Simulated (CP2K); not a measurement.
# Core excitations of methylthioethylene at the C K edge

Methylthioethylene (C₃H₆S) as a free molecule: its C 1s excitations, computed by linear-response time-dependent DFT in CP2K (PBE with 45 % exact exchange, aug-cc-pVDZ basis) at a relaxed geometry; the core level is corrected by the GW2X method. Each line is drawn as a Gaussian of 0.4 eV full width. Dashed lines mark the ionisation thresholds.

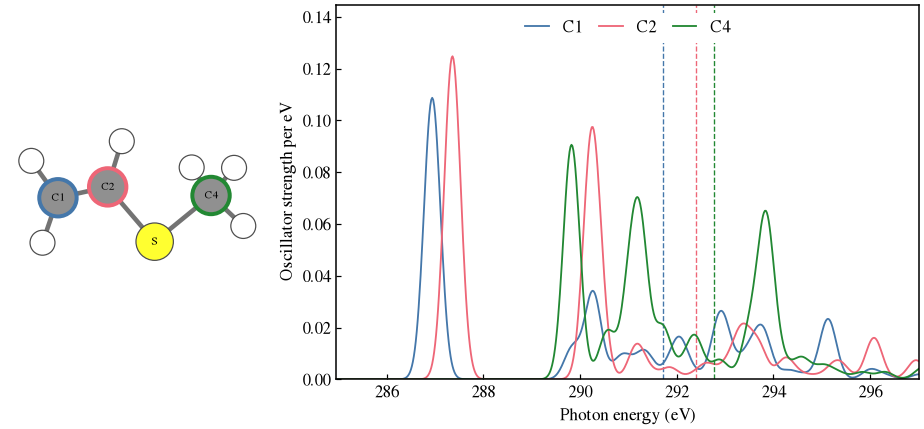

## Exercises

1. Which C atom has its first maximum at the lowest photon energy?
2. How far apart are the first maxima of C1 and C4?

## Answers

1. C1 (bonded to C and two H), at 286.9 eV.
2. 2.9 eV.

The level of C4 is the deepest: its ionisation energy, 292.8 eV, exceeds that of C1 by 1.1 eV. C 1s lines computed in this way lie anywhere from about right to 2.5 eV too high, depending on the molecule; vibrations are left out. Above the threshold the continuum is cut into single lines by the finite basis, so their positions mean little.

Measured cost: 25 s on 2 threads of Arm Neoverse V2, shared host (CP2K, core-level spectrum, PBEh(45%), all-electron, C3H6S, 10 atoms, basis aug-cc-pVDZ).
